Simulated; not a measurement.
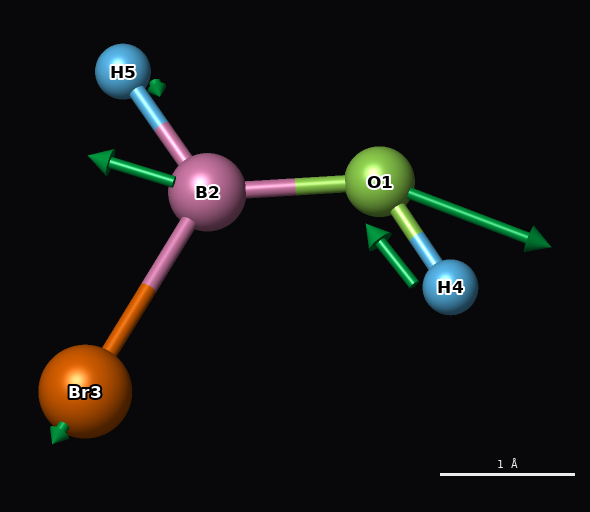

Arrows show the forces on the atoms, 0.3 Å of arrow for 1 eV/Å; forces under a tenth of the largest aren't drawn. Level of theory: ωB97M-V/def2-TZVPP.

### On which atom is the force largest, and how large is it?

On O1: 3.84 eV/Å.

List the force components in the frame of the picture (x right, y up, z towards the viewer), in eV/Å.

```tsv
atom	Fx	Fy	Fz
O1	3.56	−1.36	0.41
B2	−2.17	0.67	−0.40
Br3	−0.30	−0.48	0.21
H4	−1.22	1.54	−0.49
H5	0.13	−0.36	0.26
```

Timing: the wB97M-V/def2-TZVPP run behind this (5 atoms in its input) took 3.9 s on 4 threads (processor not recorded). The program was a development build.
